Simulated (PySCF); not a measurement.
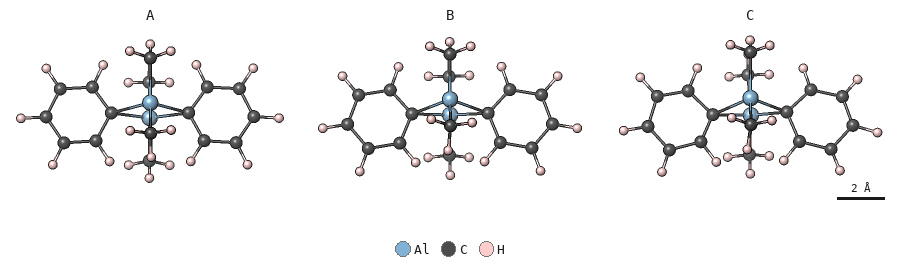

3 geometries from one relaxation of C₁₆H₂₂Al₂, in shuffled order. The picture is a ball-and-stick view, seen at a tilt.

The start comes from GFN2-xTB. Its atoms were then displaced at random by about 0.03 Å.

Level of theory: PBE0-D3(BJ)/def2-SVP geometry optimisation, gas phase in PySCF. 

**Put them in the order of the run, from the start to the converged end.**

C, B, A. They are steps 0, 7, 24, at +1.880 eV, +0.019 eV relative to the last. The largest move after the best rigid fit is that of an H atom, 0.66 Å. By element the largest moves are H 0.66 Å, C 0.43 Å, Al 0.20 Å. Among the contacts that change: Al–C 2.085 → 1.966 Å, Al–C 2.037 → 2.147 Å, C–H 1.008 → 1.103 Å, C–C 1.329 → 1.414 Å. Among the angles between lasting bonds that change: Al–C–H 120.7° → 113.4°, C–C–H 126.6° → 120.0°, C–C–H 112.7° → 119.3°. The energy falls by 1.880 eV in 24 geometry steps. The run took 23 min on 2 threads of Intel(R) Xeon(R) 6975P-C, on a shared host.
